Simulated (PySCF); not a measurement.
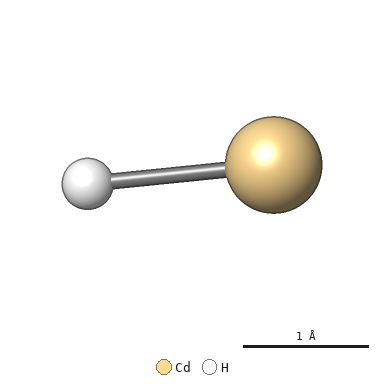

A diatomic species, drawn at its MN15/STO-3G (UKS) bond length. The species is neutral and a spin doublet. Singly occupied orbitals: σ↑. Program: PySCF 2.14.0; non-relativistic.

Give the equilibrium distance, the harmonic wavenumber and the dissociation energy to ground-configuration atoms with HF/STO-3G (UHF); LC-wPBE/STO-3G (UKS); M06/STO-3G (UKS); MN15/STO-3G (UKS); MP2/STO-3G (UHF); PBE/STO-3G (UKS); PBE0/STO-3G (UKS); PW91/STO-3G (UKS); SCS-MP2/STO-3G (UHF).

The species is CdH.

```
               level  r_e (Å)  ω_e (cm⁻¹)  D_e (eV)
     HF/STO-3G (UHF)    1.561        2057      2.53
LC-wPBE/STO-3G (UKS)    1.517        2172      3.58
    M06/STO-3G (UKS)    1.519        2174      3.10
   MN15/STO-3G (UKS)    1.509        2190      3.68
    MP2/STO-3G (UHF)    1.555        2029      2.34
    PBE/STO-3G (UKS)    1.524        2074      3.44
   PBE0/STO-3G (UKS)    1.524        2100      3.22
   PW91/STO-3G (UKS)    1.520        2087      3.49
SCS-MP2/STO-3G (UHF)    1.555        2021      2.29
```
